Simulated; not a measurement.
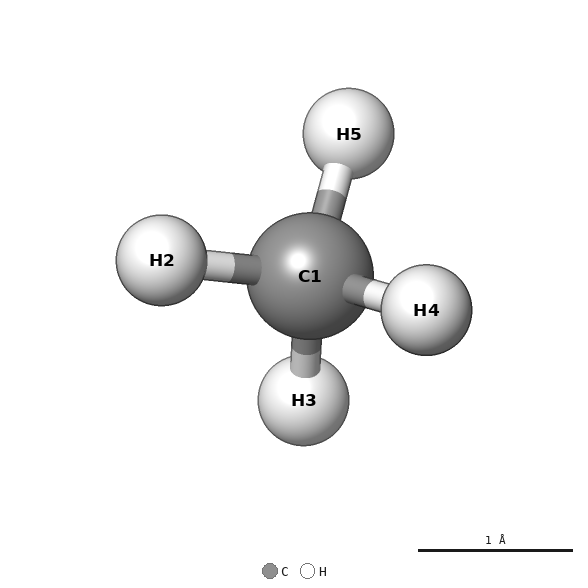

Numbered structure. Computed geometry: PBE0-D4/def2-TZVP optimisation.

Which atoms are bonded, and how long are the bonds?

```tsv
bond	length (Å)
C1–H2	1.090
C1–H3	1.090
C1–H4	1.090
C1–H5	1.090
```

The PBE0-D4/def2-TZVP relaxation behind this (5 atoms in its input) took 0.45 s (wall time) on 4 threads (processor not recorded). The program was a development build.
